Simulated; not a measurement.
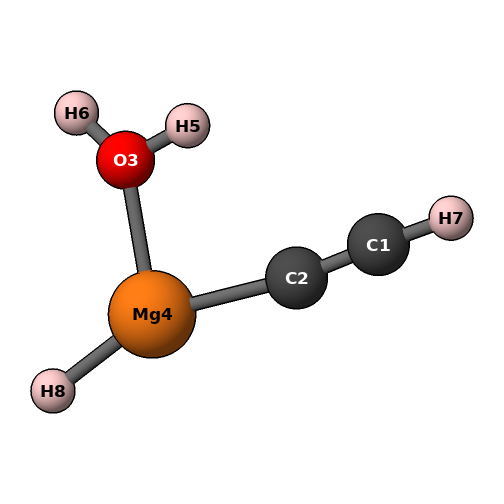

The questions are on Mulliken charges. The computed structure is the end point of a PBE0-D4/def2-TZVP optimisation. No frequency run is at hand to confirm it as a minimum. Properties computed with RKS PBE0-D4/def2-TZVP.

List the Mulliken charges.

| atom | value (e) |
| --- | --- |
| C1 | −0.31 |
| C2 | −0.36 |
| O3 | −0.64 |
| Mg4 | 0.57 |
| H5 | 0.38 |
| H6 | 0.36 |
| H7 | 0.16 |
| H8 | −0.15 |

Mulliken values depend strongly on the basis set and can even reverse the polarity of a bond.

Timing: the PBE0-D4/def2-TZVP run behind this (8 atoms in its input) took 47 s on 2 threads of Arm Neoverse V1. The host was shared, so the time is rough. The program was a development build.
